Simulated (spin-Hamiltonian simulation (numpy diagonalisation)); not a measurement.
# Magnetic moment of tetrahedral Co²⁺ against temperature and field

Computed from a spin Hamiltonian for tetrahedral Co²⁺ in a powder, as isolated centres without exchange between them. Spin S = 3/2; g = 2.2318, 2.2368 and 2.2363 along x, y and z; D = 4890 MHz; E = 68.8 MHz. χ is taken as moment over field at 0.5 T.

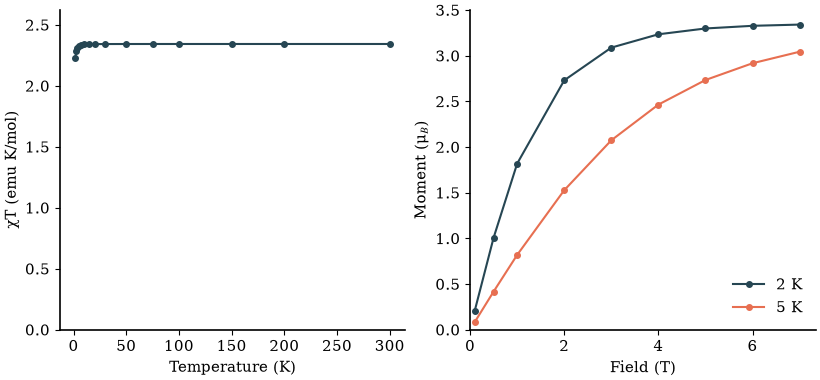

At 300 K χT is 2.342 emu K/mol, an effective moment of 4.33 μ_B. Free spins with S = 3/2 and these g values give the same: N_A μ_B² g² S(S + 1)/3k_B = 2.342. On cooling to 1.8 K it falls by 4.8 %. The field of 0.5 T used here begins to saturate the spins at such temperatures, which accounts for it. At 2 K and 7 T the moment is 3.34 μ_B, close to the saturation value g S = 3.35 μ_B.
